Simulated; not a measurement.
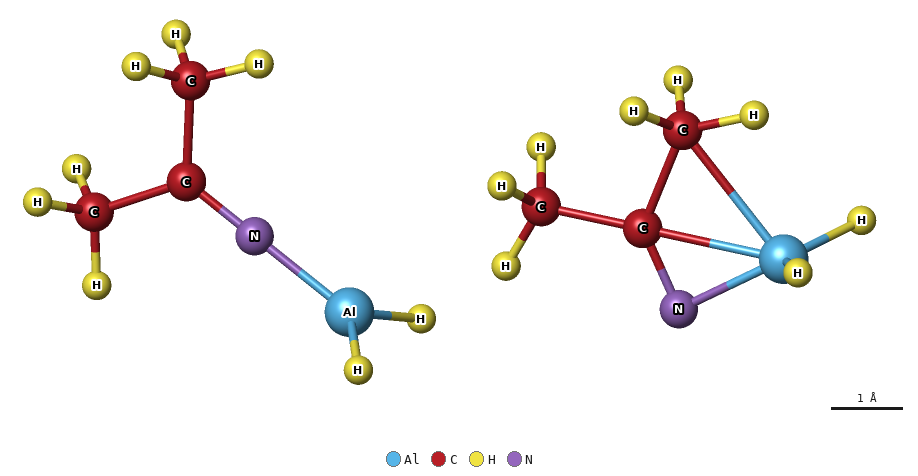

Two geometries of C3H8AlN (started from a transition state, displaced along its imaginary mode), drawn at one scale. One is the start of a relaxation, the other its converged end. A ball-and-stick model, seen at a tilt.

Theory: RKS PBE0-D4/def2-TZVP. Set-up: force threshold 0.005 eV/Å; at most 200 steps.

**Which geometry has the lower energy?**

The left one is the relaxed one. The energy falls by 1.162 eV in 18 geometry steps. Largest force component: 1.6 eV/Å at the start, 0.005 eV/Å at the end. The largest moves after the best rigid fit, 1.46 Å, are those of H atoms. By element the largest moves are H 1.46 Å, N 1.25 Å, C 0.85 Å, Al 0.84 Å. Near-neighbour distances that change, for instance: Al–C 2.334 → 4.006 Å, Al–H 2.145 → 3.808 Å, Al–C 2.139 → 2.990 Å, C–C 1.622 → 1.506 Å. Bonds break, among them: Al–C (2.33 → 4.01 Å). Among the angles between lasting bonds that change: Al–N–C 86.0° → 180.0°, C–C–H 128.6° → 110.7°, C–C–N 133.0° → 122.5°.

Timing: the PBE0-D4/def2-TZVP run behind this (13 atoms in its input) took 29 s of wall time on 8 threads of Intel Xeon Platinum 8488C. Launch command: `dft run in.yaml --threads 8 --pin off --events-out ev --progress --plain --max-ram 19148MiB`. The host was shared, and the program was a development build.
